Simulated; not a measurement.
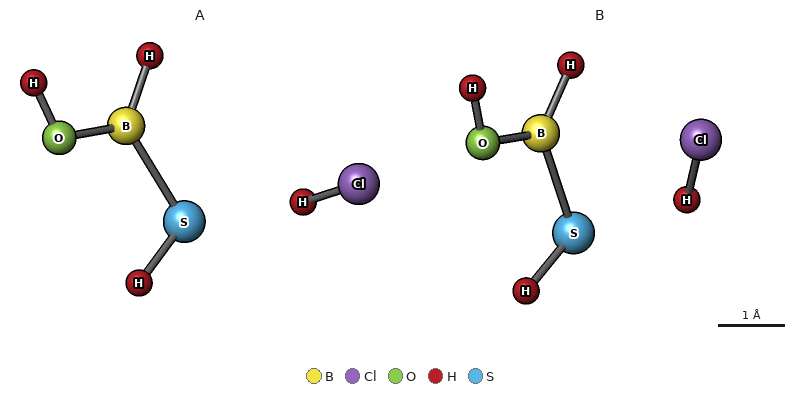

Two geometries of BH₄SOCl, drawn at one scale. One is the start of a relaxation, the other its converged end. A ball-and-stick model, seen at a tilt.

These are results of RKS B3LYP-D4/6-31G* in the program, not measurements. Set-up: no spin polarisation; force threshold 0.03 eV/Å; at most 50 steps.

Which geometry has the lower energy?

Answer. Structure A is the relaxed one. The run was meant to prepare an end point of a later path (reaction) calculation, from a guessed geometry; whether the relaxed structure still is that end point isn't judged here. The largest move after the best rigid fit is that of the Cl atom, 1.11 Å. By element the largest moves are Cl 1.11 Å, H 0.69 Å, O 0.40 Å, S 0.38 Å, B 0.25 Å. Some distances before and after: B–S 1.870 → 1.827 Å, Cl–H 1.339 → 1.304 Å. Over 14 accepted moves (17 points after the start) the energy falls by 11.0 kJ/mol. Largest force component: 1 eV/Å at the start, 0.01 eV/Å at the end. The line search rejected the trial steps at points 2, 8, 12 of the run, counted from 0. Cost: 68 s on 1 thread of Intel(R) Xeon(R) Platinum 8259CL CPU @ 2.50GHz (Skylake/Cascade Lake), with other jobs on the host, peak memory 0.19 GiB.

Limits of the set-up: the start holds two separate molecules, 2.6 Å apart at their closest, whose relative position is a soft coordinate.
